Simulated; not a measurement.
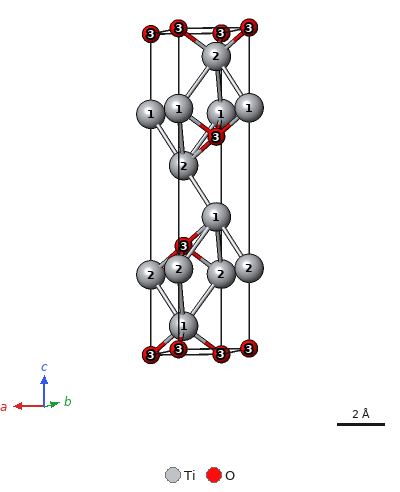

The structure as given in the input (ball-and-stick view of the cell 3 times as large as that of the calculation, set on its symmetry axes, seen at an oblique angle; atoms are numbered from 1 in the order of the input).

**Single-point calculation of Ti$_{2}$O**

- system: Ti$_{2}$O (R-3m, 3 atoms in the cell)
- method: DFT PBE, scalar-relativistic, plane waves, PAW, spin-polarised

The structure was made by swapping elements on the sites of another compound; it need not be a known phase. It belongs to a series of runs on one base structure; here: anti-cadmium chloride type (R-3m, No. 166). Figures and captions count atoms from 1; the log counts them from 0 in places.

### The input
```yaml
crystal:
  lattice:
    - [1.5371927383, 0.8874986413, 4.6427153034]
    - [-1.5371927383, 0.8874986413, 4.6427153034]
    - [0.0, -1.7749972825, 4.6427153034]
  atoms:
    - { symbol: Ti, position: [0.75, 0.75, 0.75], spin: 1.0 }
    - { symbol: Ti, position: [0.25, 0.25, 0.25], spin: 1.0 }
    - { symbol: O, position: [0.0, 0.0, 0.0] }
basis:
  ecutwfc: 420
kpoints:
  mp_grid: { grid: [6, 6, 6] }
hamiltonian:
  xc: pbe
scf:
  occupations: { method: gaussian, width: 0.1 }
  lower_state_search: "off"
output:
  forces: true
  stress: true
  eigenvalues: true
  populations: true
magnetization:
  spin_polarized: true
```

Machine: 1 thread of Arm Neoverse V2, 128 GiB of memory available, shared host.

Launched with:
```bash
dft run input.yaml --threads 1 --pin off --max-ram 2560MiB --backend cpu --events-out ev --progress --plain --runs-dir out
```

### Output
```
basis.fft_grid_basis auto: the FFT boxes are laid along the combinations [[1, 0, -1], [0, 1, -1], [0, 0, 1]] of the cell's own vectors, 3.074, 3.074 and 4.970 Å long. The dense box has 24×24×36 points. Along the cell's own vectors, as sized, it would have 36×36×36, 2.25 times as many. Of the 12 symmetry operations that the crystal satisfies within crystal.symmetry.tolerance (time reversal apart; of a slab, those that keep its plane) the dense box along the cell's own vectors carries 12, and the one as laid loses 8 of those. basis.fft_grid_basis: typed keeps the cell's own vectors: state it where this run's energies or levels are differenced outside the engine with another run's, or held beside a run that keeps those vectors.
Engine: dft, aarch64-unknown-linux-gnu
Pseudopotentials: kind: paw
Pseudopotential: Ti, paw, valence charge 12, recommended cutoff 420 eV (normal), Ti.paw
Pseudopotential: O, paw, valence charge 6, recommended cutoff 420 eV (normal), O.paw
Functional definition: PBE
  parameter kappa = 0.804
  parameter beta = 0.06672455060314922
  exchange = pbe_x(kappa = kappa, mu = beta*pi^2/3)
  correlation = pbe_c(beta = beta)
Crystal: 3 atoms, lattice volume = 38.003 Å³
Basis set: ecut = 420 eV, 729 PW (Γ), FFT grids on a1−a3, a2−a3, a3, exchange–correlation on 48×48×72 points (8 copies of the dense FFT grid, shifted against one another)
Bands: 20, of which v1, the nominal top of the filled ones, is band 15 counted from 1 (14 counted from 0)
Symmetry: 12 space group operations
Space group: R-3m (ITA 166), of the structure as read, at distance tolerance 3.4e-5 Å
Magnetic group: BNS 166.97 (UNI 1327), of the structure as read, at distance tolerance 3.4e-5 Å
k-points: 32 of 216
Non-local potential: Ti, projectors of the file, l = 0: 3, l = 1: 2, l = 2: 3, l = 3: 1
Non-local potential: O, projectors of the file, l = 0: 2, l = 1: 2, l = 2: 1
PAW form: soft (Blöchl's): semilocal exchange-correlation on the pseudo side does not see the compensation charge
PAW one-centre angular grid: Ti, 590 points (default); XC on 64 Gauss nodes
PAW one-centre angular grid: O, 110 points (default); XC on 64 Gauss nodes
Initial density: superposition of atomic densities (chi_scale 0.1, normalization cell, long waves kept (reshape's long-wave potential 0.09 eV rms))
Starting moments: Σ|m| = 2 μB on 2 of 3 sites
Initial wavefunctions: pseudopotential atomic-orbital guess
Functional: x = pbe(κ = 0.804, μ = 0.2195149727645171), c = pbe(β = 0.06672455060314922)
SCF iter   1: F=—  HF=-5571.494257 eV  |F-HF|=—  |Δ(HF+E_count)|=         —  Δρ=9.21e-2 (↑8.27e-2 ↓9.21e-2)  dr2=1.33e1  dr2_m=7.74e-1  M=0.585 μB ∫|m|=0.693 μB  β_m=0.30  ethr=3.10e-3  ⟨swp⟩=4.4  Hψ=4838  notcnv=0
preconditioner: auto → Kerker (q_TF=auto, 2.623 Å⁻¹)  [metal: Δε(μ)=0.022 eV  Ē_g=6.984 eV  σ=0.100 eV  W_gap=0.13  n_scr=14 (ndim 8)  ℏωp=22.5 eV  f_vac=0.000  D(μ)=2.17/eV (n_scr^D=22)]
spin=Collinear: Kerker preconditioning applied to the charge; magnetization (m = ρ↑ − ρ↓) channel mixes plain (no charge-response kernel on spin).
SCF iter   2: F=—  HF=-5569.910978 eV  |F-HF|=—  |Δ(HF+E_count)|=    1.58e0  Δρ=4.73e-2 (↑4.73e-2 ↓4.46e-2)  dr2=3.49e0  dr2_m=5.10e-1  M=0.414 μB ∫|m|=0.488 μB  β_m=0.30  ethr=3.10e-3  ⟨swp⟩=2.0  Hψ=2521  notcnv=0  defer=39
SCF iter   3: F=—  HF=-5569.554493 eV  |F-HF|=—  |Δ(HF+E_count)|=   3.56e-1  Δρ=3.57e-2 (↑3.57e-2 ↓3.13e-2)  dr2=1.45e0  dr2_m=3.03e-1  M=0.324 μB ∫|m|=0.379 μB  β_m=0.30  ethr=3.10e-3  ⟨swp⟩=2.0  Hψ=2098  notcnv=0  defer=40
SCF iter   4: F=—  HF=-5569.200124 eV  |F-HF|=—  |Δ(HF+E_count)|=   3.54e-1  Δρ=2.42e-2 (↑1.84e-2 ↓2.42e-2)  dr2=6.38e-2  dr2_m=1.38e-1  M=0.375 μB ∫|m|=0.410 μB  β_m=0.30  ethr=3.10e-3  ⟨swp⟩=2.3  Hψ=2070  notcnv=0  defer=39
SCF iter   5: F=—  HF=-5569.211314 eV  |F-HF|=—  |Δ(HF+E_count)|=   1.12e-2  Δρ=1.78e-2 (↑1.46e-2 ↓1.78e-2)  dr2=1.61e-2  dr2_m=8.86e-2  M=0.303 μB ∫|m|=0.335 μB  β_m=0.30  ethr=2.13e-4  ⟨swp⟩=2.2  Hψ=2459  notcnv=0  defer=26
SCF iter   6: F=—  HF=-5569.224658 eV  |F-HF|=—  |Δ(HF+E_count)|=   1.33e-2  Δρ=1.26e-2 (↑1.26e-2 ↓1.26e-2)  dr2=2.26e-3  dr2_m=5.45e-2  M=0.259 μB ∫|m|=0.285 μB  β_m=0.30  ethr=5.36e-5  ⟨swp⟩=2.6  Hψ=2430  notcnv=0  defer=26
SCF iter   7: F=—  HF=-5569.233732 eV  |F-HF|=—  |Δ(HF+E_count)|=   9.07e-3  Δρ=1.05e-2 (↑1.05e-2 ↓9.30e-3)  dr2=1.33e-3  dr2_m=3.37e-2  M=0.222 μB ∫|m|=0.244 μB  β_m=0.30  ethr=7.53e-6  ⟨swp⟩=2.5  Hψ=1995  notcnv=0  defer=26
SCF iter   8: F=—  HF=-5569.238943 eV  |F-HF|=—  |Δ(HF+E_count)|=   5.21e-3  Δρ=7.73e-3 (↑7.73e-3 ↓7.62e-3)  dr2=4.44e-5  dr2_m=2.05e-2  M=0.197 μB ∫|m|=0.214 μB  β_m=0.30  ethr=4.43e-6  ⟨swp⟩=2.2  Hψ=1843  notcnv=0  defer=26
SCF iter   9: F=—  HF=-5569.242325 eV  |F-HF|=—  |Δ(HF+E_count)|=   3.38e-3  Δρ=6.13e-3 (↑6.00e-3 ↓6.13e-3)  dr2=2.42e-5  dr2_m=1.28e-2  M=0.173 μB ∫|m|=0.187 μB  β_m=0.30  ethr=1.48e-7  ⟨swp⟩=2.4  Hψ=2218  notcnv=0  defer=26
Mixer restart at iter 9: flushing history
spin-set hold released at iteration 9 (site moments contracting): the magnetisation degrees of freedom join the quasi-Newton model from the next iteration; the mixer history was flushed
SCF iter  10: F=—  HF=-5569.244459 eV  |F-HF|=—  |Δ(HF+E_count)|=   2.13e-3  Δρ=4.87e-3 (↑4.84e-3 ↓4.87e-3)  dr2=9.55e-6  dr2_m=8.20e-3  M=0.152 μB ∫|m|=0.164 μB  β_m=0.55  ethr=8.07e-8  ⟨swp⟩=2.5  Hψ=2259  notcnv=0  defer=26
SCF iter  11: F=—  HF=-5569.248667 eV  |F-HF|=—  |Δ(HF+E_count)|=   4.21e-3  Δρ=1.31e-3 (↑1.18e-3 ↓1.31e-3)  dr2=2.57e-5  dr2_m=5.34e-4  M=0.064 μB ∫|m|=0.068 μB  β_m=0.77  ethr=3.18e-8  ⟨swp⟩=3.0  Hψ=2639  notcnv=0  defer=26
SCF iter  12: F=—  HF=-5569.249200 eV  |F-HF|=—  |Δ(HF+E_count)|=   5.33e-4  Δρ=3.66e-4 (↑3.66e-4 ↓3.22e-4)  dr2=1.55e-5  dr2_m=3.66e-5  M=0.024 μB ∫|m|=0.026 μB  β_m=0.89  ethr=3.18e-8  ⟨swp⟩=2.9  Hψ=2418  notcnv=0  defer=26
SCF iter  13: F=—  HF=-5569.249276 eV  |F-HF|=—  |Δ(HF+E_count)|=   7.60e-5  Δρ=1.96e-4 (↑1.64e-4 ↓1.96e-4)  dr2=1.64e-5  dr2_m=6.75e-6  M=0.010 μB ∫|m|=0.011 μB  β_m=0.87  ethr=3.18e-8  ⟨swp⟩=2.2  Hψ=2211  notcnv=0  defer=26
SCF iter  14: F=—  HF=-5569.249292 eV  |F-HF|=—  |Δ(HF+E_count)|=   1.55e-5  Δρ=2.77e-5 (↑2.30e-5 ↓2.77e-5)  dr2=8.60e-8  dr2_m=2.06e-7  M=0.000 μB ∫|m|=0.001 μB  β_m=0.93  ethr=3.18e-8  ⟨swp⟩=2.0  Hψ=2114  notcnv=0  defer=26
iter 15 did not close the SCF: its close was put off for a magnetic moment that had not settled (scf_convergence_deferred on its scf_iter line)
SCF iter  15: F=-5569.249292 eV  HF=-5569.249292 eV  |F-HF|=1.03e-8  |Δ(HF+E_count)|=   4.15e-7  Δρ=7.61e-6 (↑7.61e-6 ↓5.16e-6)  dr2=3.47e-9  dr2_m=1.38e-8  M=0.000 μB ∫|m|=0.000 μB  β_m=0.97  ethr=2.87e-10  ⟨swp⟩=7.2  Hψ=5607  notcnv=0
iter 16 did not close the SCF: its close was put off for a magnetic moment that had not settled (scf_convergence_deferred on its scf_iter line)
SCF iter  16: F=-5569.249292 eV  HF=-5569.249292 eV  |F-HF|=1.30e-9  |Δ(HF+E_count)|=   2.64e-8  Δρ=1.57e-6 (↑8.59e-7 ↓1.57e-6)  dr2=1.42e-9  dr2_m=1.81e-10  M=0.000 μB ∫|m|=0.000 μB  β_m=0.86  ethr=1.16e-11  ⟨swp⟩=1.1  Hψ=3794  notcnv=0
SCF iter  17: F=-5569.249292 eV  HF=-5569.249292 eV  |F-HF|=9.09e-12  |Δ(HF+E_count)|=  2.91e-10  Δρ=2.60e-7 (↑2.60e-7 ↓2.50e-7)  dr2=7.12e-11  dr2_m=1.68e-11  M=-0.000 μB ∫|m|=0.000 μB  ethr=4.73e-12  ⟨swp⟩=1.0  Hψ=3684  notcnv=0
WARN: the starting moments were not kept: the SCF closed with an absolute magnetisation of 6.8e-6 μB, where they sum to 2 μB in size (2 sites). That is at most 0.1 of that sum. Measured as dr2_m measures the in/out step, that magnetisation stands 7.9e-12 eV from none, at or under the dr2_threshold of 1.0e-7 eV: it is no larger than a step whose dr2_m would equal this threshold. The system may hold no moment; this SCF shows only that its start led to no more than that. To try another start: raise the starting moments (crystal.atoms[].spin, magnetization.per_species, magnetization.initial_magnetization, or on a non-collinear deck that types none of these the spinor_matrix: blocks that start its atoms; where the total moment is fixed, keep their sum and leave initial_magnetization as it is; typed ones take the place of any that the run laid by itself, positive ones on a crystal's lanthanoids without a Hubbard term where scf.initial_density.shell_occupations: [] is typed) or, if the notice of its spin-set hold's release reads "site moments contracting" or "site moments show no strong build", lengthen the hold (scf.mixing.spin_hold: { on: { confirm: 4 } }). Each may lead to a state that holds a moment. A second SCF, from the converged charge density, with the starting moments and any scf.initial_density.shell_occupations laid on it anew, would have followed, and was not run: the deck does not ask for one (magnetization.retry_lost_moments is false, the default). To let it run, set magnetization.retry_lost_moments: true and run the deck again, where that key's refused combinations let it; where memory then withholds it, that run's warning says so.
SCF 1 converged in 17 iterations: F = -5569.249292 eV  dr2 = 7.12e-11
  greatest PAW one-centre occupation: 0.999 electrons in one spin orbital (limit 2), on the Ti atom at site 1 (counted from 0), in its partial waves of l = 0
```

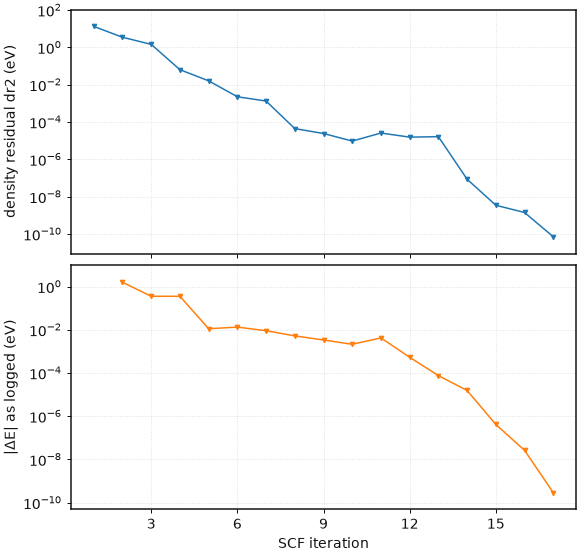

Convergence of the self-consistent field: density residual dr2 and size of the energy change against the SCF iteration. The residual comes down, with one marked jump up, by a factor of about 2.5, at step 11.

```
SCF converged after 17 iterations
Magnetization: -0.0000 μB (15.0000 up, 15.0000 down)
Absolute magnetization: 0.0000 μB (∫|ρ↑−ρ↓|, with the PAW one-centre terms)
Spin contamination: 0.0000 ħ² per cell (⟨S²⟩ above its minimum at these occupations)
Per-site moments (μB) at R_I (Å): [(-9.338386153619354e-7, 0.874829810334367), (-9.338386152950229e-7, 0.874829810334367), (1.2186053368170258e-7, 0.874829810334367)]
Free energy (F): -5569.249292 eV
Harris-Foulkes:  -5569.249292 eV  (|F-HF|=9.09e-12)
Internal energy: -5569.235339 eV  (E = F + TS)
E sigma→0 (E₀):  -5569.242315 eV
Entropy (-TS):   -0.013954 eV (-4.651 meV/atom)
Fermi energy:    14.710912 eV
--- Per-component energies (eV) ---
  E_band       = -282.734208
  E_kinetic    = 722.522574
  E_local      = -1888.893872  (includes V_loc(G=0)·N_el)
  E_nonlocal   = 64.254424
  E_hartree    = 768.289171
  E_xc         = -269.769136
  E_vxc        = -339.622076  (∫ρ·V_xc dr)
  E_paw        = -2253.487930  (= ΣΔE_a)
  E_vpaw       = -377.576139  (= ΣTr[D̂ρ^β])
  E_aug_tail   = 0.002623  (compensation charges beyond the density's cutoff)
  E_ewald      = -2712.153192
  E_smearing   = -0.013954  (= −TS)
  E_closure    = 0.000000  (closes the sum)
  Σ components = -5569.249292   (vs F -5569.249292, Δ=0.00e0)
--- Forces (eV/Å), atoms counted from 1 ---
  atom   1  Ti    -0.00000000    -0.00000000    -0.20871278
  atom   2  Ti    -0.00000000     0.00000000     0.20871278
  atom   3  O      0.00000000     0.00000000     0.00000000
  max |Σ_I F_I| component: 5.55e-17 eV/Å
--- Stress (GPa, compression-positive) ---
       -6.440265       0.000000       0.000000
        0.000000      -6.440265       0.000000
        0.000000       0.000000       4.795577
  P = ⅓ Tr σ = -2.6950 GPa (-26.950 kbar)
--- Band table (eV; the first three rows and the last of 64) ---
  k-point 0 ↑: bands = ["-42.5676", "-42.4437", "-19.1374", "-18.6993", "-18.6993", "-18.6076", "-18.6076", "-18.4278", "-6.4975", "6.9114", "7.9845", "7.9845", "11.0267", "14.4812", "14.4812", "15.1787", "15.2846", "16.2038", "16.2038", "16.5540"]
  k-point 1 ↑: bands = ["-42.5477", "-42.4406", "-19.0759", "-18.7816", "-18.7143", "-18.7092", "-18.6327", "-18.4584", "-6.4027", "7.1701", "7.4369", "7.9684", "11.7844", "13.9515", "14.7666", "14.7791", "15.3986", "16.0202", "16.2493", "16.8558"]
  k-point 2 ↑: bands = ["-42.5020", "-42.4402", "-18.9998", "-18.9194", "-18.8512", "-18.7409", "-18.6859", "-18.5507", "-6.2361", "6.7948", "7.6124", "7.9171", "12.5401", "13.3171", "14.5076", "15.3118", "15.4712", "16.1647", "16.7566", "16.9247"]
  k-point 31 ↓: bands = ["-42.5131", "-42.4988", "-18.8678", "-18.7171", "-18.6554", "-18.6554", "-18.6522", "-18.6522", "-6.4411", "6.5941", "8.0399", "8.0399", "12.9689", "13.7606", "14.9370", "14.9370", "15.7130", "15.8388", "15.8388", "16.0223"]
--- Löwdin populations: 3 sites ---
  site symbol       q [e]    m [muB]
     0     Ti     11.5363    -0.0000
     1     Ti     11.5363    -0.0000
     2      O      6.6786     0.0000
  spilling = 0.008295 (of n_electrons = 30.000000)
```

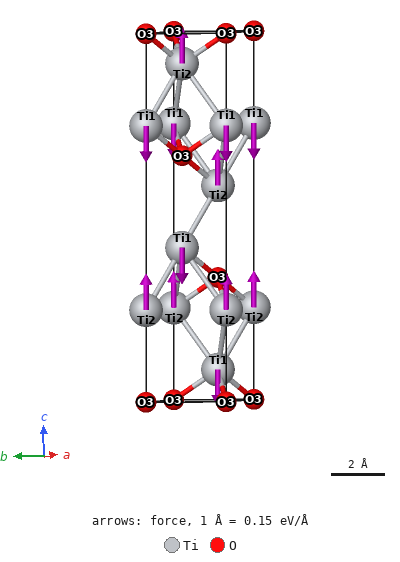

Forces on the atoms as pink arrows (ball-and-stick view of the cell 3 times as large as that of the calculation, set on its symmetry axes, seen at an oblique angle; atoms are numbered from 1 in the order of the input). The largest act on Ti1, Ti2 (0.21 eV/Å). The geometry is not a stationary point of this energy.

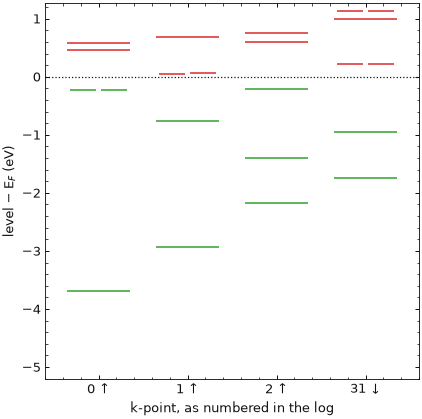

Kohn–Sham levels near the Fermi level (dotted) at the few k-points that the log prints; levels within 0.02 eV of each other stand side by side. The system is metallic on the full mesh.

### Summary

| quantity | value |
| --- | --- |
| outcome | converged |
| space group (tolerance 0.01 Å) | R-3m (166) |
| electrons treated | 30 |
| free energy | −5569.2493 eV |
| Fermi energy | 14.711 eV |
| gap on the k-point mesh | none (metallic) |
| net moment of the cell | 0.00 μB |
| integrated absolute moment | 0.00 μB |
| pressure | −2.69 GPa |
| largest force (length of the vector) | 0.209 eV/Å |
| wall time | 5.9 s |
| peak memory | 0.32 GiB |

### Remarks

The program warns: some starting moments were not kept.
